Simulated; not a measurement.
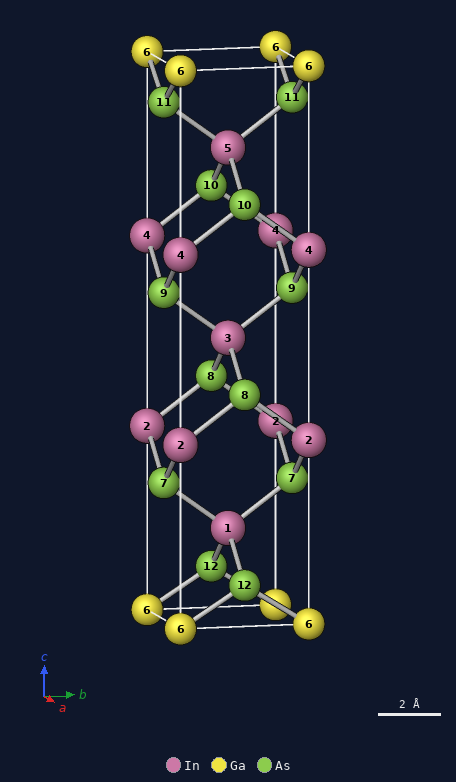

The input geometry (ball-and-stick view of the cell of the calculation, seen slightly off an axis; atoms are numbered from 1 in the order of the input). An atom can appear more than once, as a periodic image.

## Run report: In5GaAs6, single-point calculation

The run: single-point calculation of In5GaAs6 (12 atoms in the cell). Method and program: DFT, PBE, plane waves, PAW.

The structure was made by a generator, so it may or may not be a known phase.

Input
```yaml
crystal:
  lattice:
    - [4.3185719, 0.0, 0.0]
    - [0.0, 4.3185719, 0.0]
    - [0.0, 0.0, 18.3889844]
  atoms:
    - { symbol: In, position: [0.5, 0.5, 0.159178] }
    - { symbol: In, position: [0.0, 0.0, 0.329547] }
    - { symbol: In, position: [0.5, 0.5, 0.5] }
    - { symbol: In, position: [0.0, 0.0, 0.670453] }
    - { symbol: In, position: [0.5, 0.5, 0.840822] }
    - { symbol: Ga, position: [0.0, 0.0, 0.0] }
    - { symbol: As, position: [0.5, 0.0, 0.244342] }
    - { symbol: As, position: [0.0, 0.5, 0.414769] }
    - { symbol: As, position: [0.5, 0.0, 0.585231] }
    - { symbol: As, position: [0.0, 0.5, 0.755658] }
    - { symbol: As, position: [0.5, 0.0, 0.926518] }
    - { symbol: As, position: [0.0, 0.5, 0.073482] }
basis:
  ecutwfc: 420
kpoints:
  mp_gri: { grid: [10, 10, 2] }
hamiltonian:
  xc: pbe
scf:
  occupations: { method: gaussian, width: 0.1 }
  max_iter: 50
output:
  forces: true
  eigenvalues: true
  stress: true
```

Launched with:
```bash
dft run input.yaml --threads 4 --pin off --max-ram 8192MiB --backend cpu --events-out ev --progress --plain --runs-dir out
```

Log
```
Error: YAML parse error: error: line 22 column 3: unknown field `mp_gri`, expected one of mp_grid, list, band_path, initial_grid, further_shifts
  --> <input>:22:3
   |
20 |   ecutwfc: 420
21 | kpoints:
22 |   mp_gri: { grid: [10, 10, 2] }
   |   ^ unknown field `mp_gri`, expected one of mp_grid, list, band_path, initial_grid, further_shifts
23 | hamiltonian:
24 |   xc: pbe
   |
```

Outcome

- outcome: refused by the program
- space group (tolerance 0.01 Å): P-4m2 (115)
- hardware: 4 threads of Intel Xeon (Granite Rapids), 192 GiB of memory available, shared host

Diagnosis

The input was spoiled on purpose: a misspelt key (`kpoints.mp_grid`). The program refused the input: “YAML parse error: error: line 22 column 3: unknown field `mp_gri`, expected one of mp_grid, list, band_path, initial_grid, further_shifts --> <input>:22:3 | 20 | ecutwfc: 420 21 | kpoints: 22 | mp_gri: { grid: [10, 10, 2] } | ^ unknown field `mp_gri`, expected one of mp_grid, list, band_path, initial_grid, …”

Timing: the run behind this (12 atoms in its input) lasted 0.02 s of wall time on 4 threads of Intel Xeon 6975P-C (Granite Rapids). The machine was shared, so the time is rough. The program was a development build.
